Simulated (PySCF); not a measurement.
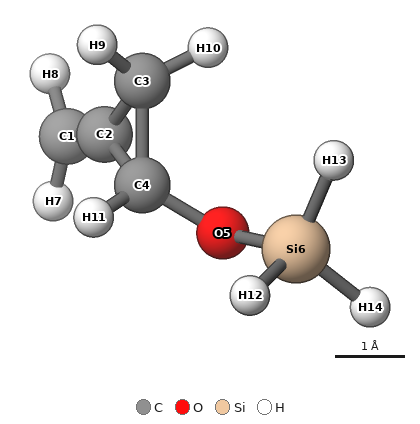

The structure (ball-and-stick view, seen at a tilt; atoms are numbered from 1 in the order of the input).

# Two runs on C$_{4}$H$_{8}$OSi

System: C$_{4}$H$_{8}$OSi.
Method of run 1: GIAO PBE0/STO-3G NMR shielding, non-relativistic, gas phase (PySCF 2.14.0).

The geometry comes from this level: PBE0-D3(BJ)/def2-SVP. Text and figures count atoms from 1; the logs count them from 0 in places.

### Input file, run 1
```
{"job": {"kind": "nmr", "xc": "PBE0", "basis": "STO-3G", "pop": true}, "charge": 0, "multiplicity": 1}
C      2.142899     0.846903     0.113904
C      1.044478     0.167806     0.399167
C      0.346586    -1.121887     0.468815
C     -0.361367     0.193755     0.790245
O     -1.298992     0.718498    -0.086326
Si    -2.877217     0.167860    -0.124462
H      2.158975     1.939069     0.169899
H      3.062148     0.339394    -0.193351
H      0.551743    -1.821638     1.287512
H      0.090997    -1.599283    -0.484653
H     -0.583466     0.374387     1.853466
H     -3.511356     0.304975     1.224126
H     -2.934144    -1.269634    -0.532873
H     -3.586574     1.015010    -1.118988
```

The first line tells a small driver script what to run in PySCF; the rest is the geometry in Å.

Command:
```bash
OMP_NUM_THREADS=1 python <driver script> task.json out
```

Hardware: 1 CPU thread, shared host.

### Output (run 1)
```
coarse grid: 12016 points
cycle   1  E = -515.1662195266  dE =  7.783e-01  |g| = 5.176e-01  |ddm| = 4.756e+00
cycle   2  E = -515.1199842050  dE =  4.624e-02  |g| = 6.989e-01  |ddm| = 1.709e+00
cycle   3  E = -515.2608445150  dE = -1.409e-01  |g| = 4.311e-02  |ddm| = 9.771e-01
cycle   4  E = -515.2613264179  dE = -4.819e-04  |g| = 2.203e-02  |ddm| = 9.405e-02
cycle   5  E = -515.2614799510  dE = -1.535e-04  |g| = 4.366e-03  |ddm| = 3.551e-02
cycle   6  E = -515.2614857575  dE = -5.806e-06  |g| = 1.101e-03  |ddm| = 6.633e-03
final grid: 110944 points
cycle   7  E = -515.2235878401  dE = -4.543e-06  |g| = 4.484e-03  |ddm| = 1.424e-02
cycle   8  E = -515.2235848715  dE =  2.969e-06  |g| = 5.493e-03  |ddm| = 1.272e-02
cycle   9  E = -515.2235938059  dE = -8.934e-06  |g| = 9.017e-04  |ddm| = 7.438e-03
cycle  10  E = -515.2235940528  dE = -2.469e-07  |g| = 1.349e-04  |ddm| = 1.189e-03
cycle  11  E = -515.2235940589  dE = -6.100e-09  |g| = 1.130e-05  |ddm| = 2.069e-04
cycle  12  E = -515.2235940589  dE = -3.115e-11  |g| = 6.558e-06  |ddm| = 2.444e-05
converged SCF energy = -515.2235940589

GIAO shielding tensors (ppm)
atom      isotropic    diamagn.    paramagn.     s11        s22        s33       span
  0 C      134.275     253.854    -119.579     45.629    140.555    216.641    171.012
  1 C      122.467     262.450    -139.983     63.557     72.636    231.208    167.651
  2 C      219.766     255.108     -35.342    196.171    211.695    251.432     55.260
  3 C      189.490     253.523     -64.033    151.894    168.610    247.967     96.073
  4 O      420.200     378.490      41.710    316.566    433.742    510.293    193.727
  5 Si     558.559     867.546    -308.988    512.185    516.891    646.599    134.414
  6 H       27.000      30.954      -3.955     24.269     25.412     31.319      7.050
  7 H       27.219      30.265      -3.046     24.441     25.696     31.520      7.079
  8 H       31.669      31.640       0.030     26.520     27.577     40.911     14.391
  9 H       31.741      33.336      -1.595     26.524     29.080     39.620     13.097
 10 H       30.955      32.192      -1.237     25.300     28.795     38.770     13.470
 11 H       30.291      30.198       0.093     26.544     27.849     36.480      9.936
 12 H       30.299      31.270      -0.972     25.924     28.786     36.186     10.262
 13 H       30.035      30.142      -0.108     26.045     27.371     36.689     10.644
```

The input of run 2 differs as follows (lines with − go, lines with + come):
```diff
-"basis": "STO-3G"
+"basis": "6-31G"
```

Predict how the results change.

The total energy of run 2 is 3853.5 kcal/mol lower, which measures the change of settings and not a stability. The HOMO goes from −4.19 to −7.31 eV. The LUMO goes from 3.14 to 0.11 eV. The dipole moment goes from 0.97 to 1.48 D. Of all shieldings, the largest change is that of Si6, by −112.8 ppm. The SCF takes 14 iterations against 12. The basis functions go from 42 to 74.

### Output (run 2)
```
coarse grid: 12016 points
cycle   1  E = -521.3371989561  dE =  8.821e-01  |g| = 6.313e-01  |ddm| = 3.522e+00
cycle   2  E = -521.2041335927  dE =  1.331e-01  |g| = 1.042e+00  |ddm| = 1.876e+00
cycle   3  E = -521.4220662780  dE = -2.179e-01  |g| = 9.440e-02  |ddm| = 1.253e+00
cycle   4  E = -521.4240701321  dE = -2.004e-03  |g| = 3.297e-02  |ddm| = 1.627e-01
cycle   5  E = -521.4243478308  dE = -2.777e-04  |g| = 7.364e-03  |ddm| = 4.750e-02
cycle   6  E = -521.4243614338  dE = -1.360e-05  |g| = 2.180e-03  |ddm| = 1.157e-02
cycle   7  E = -521.4243625872  dE = -1.153e-06  |g| = 8.959e-04  |ddm| = 3.077e-03
final grid: 110944 points
cycle   8  E = -521.3645495614  dE = -8.694e-06  |g| = 7.659e-03  |ddm| = 1.956e-02
cycle   9  E = -521.3645361856  dE =  1.338e-05  |g| = 1.121e-02  |ddm| = 1.936e-02
cycle  10  E = -521.3645627170  dE = -2.653e-05  |g| = 1.285e-03  |ddm| = 1.209e-02
cycle  11  E = -521.3645631317  dE = -4.147e-07  |g| = 6.993e-05  |ddm| = 1.397e-03
cycle  12  E = -521.3645631315  dE =  1.266e-10  |g| = 8.064e-05  |ddm| = 1.731e-04
cycle  13  E = -521.3645631332  dE = -1.688e-09  |g| = 9.306e-06  |ddm| = 8.861e-05
cycle  14  E = -521.3645631333  dE = -3.070e-11  |g| = 2.312e-06  |ddm| = 1.879e-05
converged SCF energy = -521.3645631333

GIAO shielding tensors (ppm)
atom      isotropic    diamagn.    paramagn.     s11        s22        s33       span
  0 C       92.071     260.819    -168.748     -2.240     94.639    183.815    186.054
  1 C       67.431     258.750    -191.319    -20.778     23.104    199.968    220.746
  2 C      184.358     254.542     -70.184    156.726    175.587    220.762     64.036
  3 C      149.933     244.882     -94.948    109.544    125.592    214.664    105.121
  4 O      323.068     395.704     -72.636    248.858    346.091    374.257    125.399
  5 Si     445.731     879.540    -433.809    398.283    403.726    535.184    136.900
  6 H       26.356      31.242      -4.887     23.868     25.092     30.106      6.238
  7 H       26.729      30.344      -3.615     24.321     25.603     30.262      5.941
  8 H       31.091      30.387       0.704     26.581     27.113     39.579     12.998
  9 H       31.166      30.598       0.568     26.943     28.750     37.806     10.863
 10 H       28.991      29.397      -0.405     23.346     27.951     35.677     12.331
 11 H       27.629      28.083      -0.455     24.046     25.802     33.038      8.992
 12 H       27.625      28.314      -0.689     23.327     26.753     32.794      9.467
 13 H       27.621      28.789      -1.168     23.618     25.684     33.560      9.942
```

### The two runs side by side

```csv
quantity,run 1,run 2
outcome,converged,converged
total energy (hartree),−515.223594,−521.364563
HOMO (eV),−4.19,−7.31
LUMO (eV),3.14,0.11
dipole moment (D),0.97,1.48
shielding of C1 (ppm),134.3,92.1
shielding of C2 (ppm),122.5,67.4
shielding of C3 (ppm),219.8,184.4
shielding of C4 (ppm),189.5,149.9
shielding of O5 (ppm),420.2,323.1
shielding of Si6 (ppm),558.6,445.7
shielding of H13 (ppm),30.3,27.6
SCF iterations,12,14
basis functions,42,74
wall time (shared host),3.2 s,6.2 s
```

Hardware for the timed runs behind this: one thread of Arm Neoverse V2. The machines were shared with other jobs.
